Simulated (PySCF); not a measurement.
**C$_{2}$H$_{5}$Ga: excited-state calculation**

- system: C$_{2}$H$_{5}$Ga
- method: TDA wB97X-D/pcSseg-2, vertical, gas phase, core orbitals frozen in the response (PySCF 2.14.0)

The geometry comes from this level: GFN2-xTB. It belongs to a series of runs on one base structure; here: wB97X-D/pcSseg-2; 6 states, TDA; aux def2-universal-jkfit.

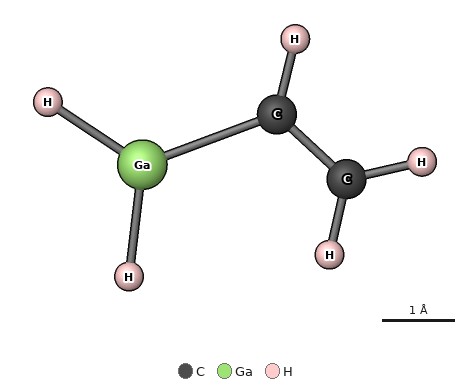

Fig. 1: The structure (ball-and-stick view, seen on its broad side). Sticks mark near contacts. Bond lengths as drawn: C–C 1.33 Å, C–Ga 2.01 Å, C–H 1.08 to 1.09 Å and Ga–H 1.58 Å.

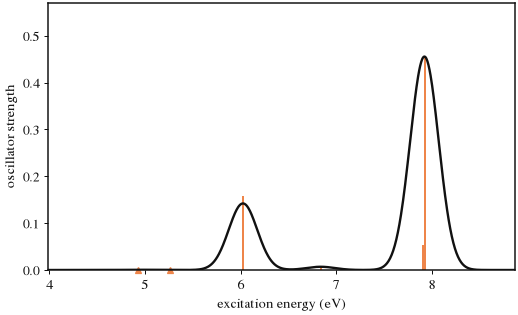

Fig. 2: Computed excitations as sticks (degenerate states added up, dark ones marked on the axis), with a Gaussian envelope of 0.35 eV full width at half maximum, scaled to the tallest. Of the 6 states the lowest lies at 4.93 eV (f = 0.001); the strongest line is at 7.92 eV, or 157 nm (f = 0.456).

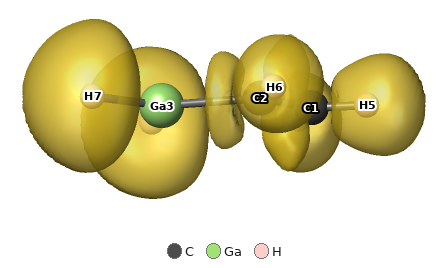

Fig. 3: Isosurface of the ELF at 0.75 (yellow), seen from the side. Only the valence region is drawn (cores and ρ < 0.01 e/Å³ removed). The ELF exceeds this value in one region between bonded C–C atoms (shared pairs), five regions around hydrogen nuclei and one lobe of the valence shell of C pointing towards Ga. Along the contacts the grid gives the following. C–C (1.33 Å): the ELF peaks at about 0.90 between the atoms; a multiple bond by its length, whose ELF region spreads away from the axis. C–Ga (2.01 Å): the ELF peaks at about 0.95 in the valence shell of C, 0.7 Å from its nucleus, and is about 0.60 at the midpoint.

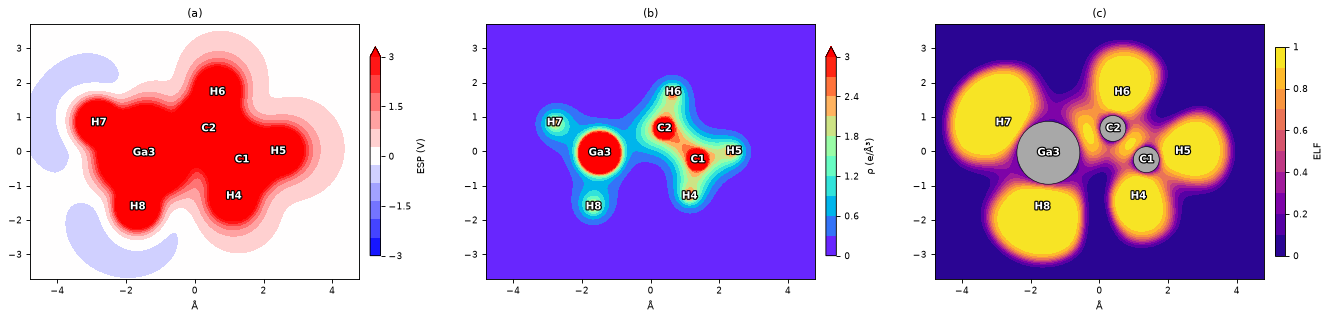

Fig. 4: (a) electrostatic potential; (b) electron density; (c) electron localisation function on the molecular plane. Grey discs, where drawn, cover atomic cores. C–Ga (2.01 Å): ρ is about 0.76 e/Å³ halfway; the ELF peaks at about 0.95 in the valence shell of C, 0.7 Å from its nucleus, and is about 0.60 at the midpoint. Ga–H (1.58 Å): ρ is about 0.98 e/Å³ halfway, with its minimum of 0.79 e/Å³ about 0.9 Å from Ga; the ELF climbs to about 1 towards the hydrogen.

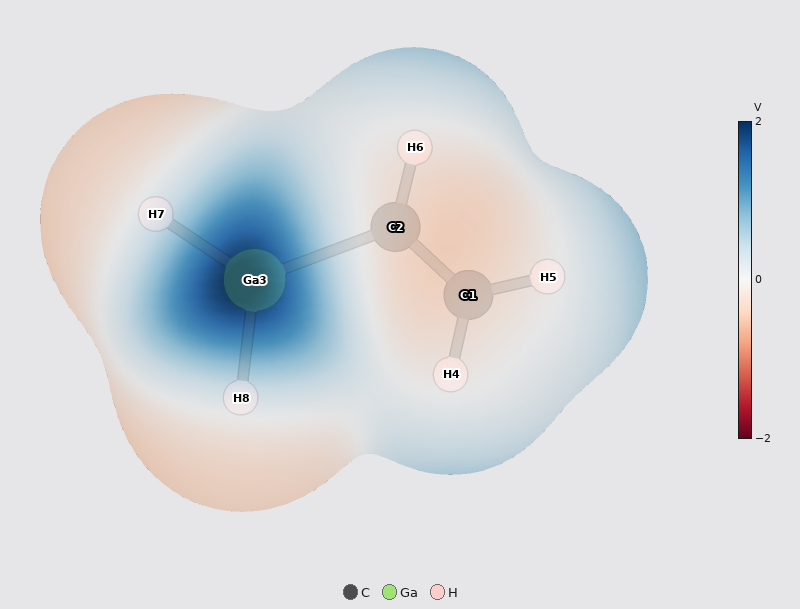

Fig. 5: The electrostatic potential painted on the density surface at 0.001 e/bohr³, seen face on; red is negative and blue positive. Its dipole moment is 0.82 D.

The input and output of the run follow.

### The input
```
{"job": {"kind": "uv", "xc": "wB97X-D", "basis": "pcSseg-2", "nstates": 6, "ntriplets": 5, "tda": true, "scf": {"aux": "def2-universal-jkfit"}}, "charge": 0, "multiplicity": 1}
C     -1.332869    -0.044979    -0.384849
C     -0.348311    -0.610382     0.307507
Ga     1.436133     0.306229     0.232546
H     -1.152938     0.864549    -0.952735
H     -2.341668    -0.434668    -0.430387
H     -0.545956    -1.521498     0.870895
H      2.753623    -0.172198     0.969367
H      1.541044     1.622360    -0.636909
```

The first line tells a small driver script what to run in PySCF; the rest is the geometry in Å.

Command:
```bash
OMP_NUM_THREADS=1 python <driver script> task.json out
```

### Log
```
final grid: 62568 points
cycle   1  E = -2004.0635158142  dE = -5.157e-01  |g| = 1.040e+00  |ddm| = 1.875e+00
cycle   2  E = -2004.0366847089  dE =  2.683e-02  |g| = 1.239e+00  |ddm| = 5.907e-01
cycle   3  E = -2004.1308993293  dE = -9.421e-02  |g| = 8.915e-02  |ddm| = 3.147e-01
cycle   4  E = -2004.1314413092  dE = -5.420e-04  |g| = 2.225e-02  |ddm| = 4.700e-02
cycle   5  E = -2004.1315765190  dE = -1.352e-04  |g| = 4.314e-03  |ddm| = 2.015e-02
cycle   6  E = -2004.1315843613  dE = -7.842e-06  |g| = 2.069e-03  |ddm| = 8.906e-03
cycle   7  E = -2004.1315853750  dE = -1.014e-06  |g| = 4.172e-04  |ddm| = 1.567e-03
cycle   8  E = -2004.1315854336  dE = -5.856e-08  |g| = 9.965e-05  |ddm| = 6.822e-04
cycle   9  E = -2004.1315854370  dE = -3.385e-09  |g| = 1.368e-05  |ddm| = 1.848e-04
cycle  10  E = -2004.1315854371  dE = -1.173e-10  |g| = 3.385e-06  |ddm| = 4.677e-05
converged SCF energy = -2004.1315854371

Static polarisability (au): isotropic 54.838, principal 36.481 54.283 73.751

Singlet excitations
state   eV       nm        f      main configurations
  1   4.9301    251.5   0.00057   H->L 0.97
  2   5.2656    235.5   0.00008   H-2->L 0.98
  3   6.0238    205.8   0.15884   H-1->L 0.95
  4   6.8352    181.4   0.00772   H->L+1 0.93
  5   7.9004    156.9   0.05409   H-1->L+2 0.77
  6   7.9206    156.5   0.45566   H->L+2 0.51, H-1->L+1 0.38

Triplet excitations (Tamm-Dancoff, eV): 4.2154 4.5610 4.9273 6.3770 6.4112
```

### Summary

```csv
quantity,value
outcome,converged
total energy,−2004.131585 hartree
HOMO,−9.89 eV
LUMO,−0.11 eV
dipole moment,0.82 D
mean polarisability,54.84 a.u.
lowest singlet excitation,4.93 eV
hardware,"1 CPU thread, shared host"
wall time,28 s
peak memory,0.76 GiB
```

### Remarks

Settings noted for this run: wB97X-D/pcSseg-2; 6 states, TDA; aux def2-universal-jkfit. Spin–orbit coupling is left out, which matters for the heavy atoms.

Hardware used: one thread of Intel Xeon Platinum 8259CL. The machine was shared with other jobs.
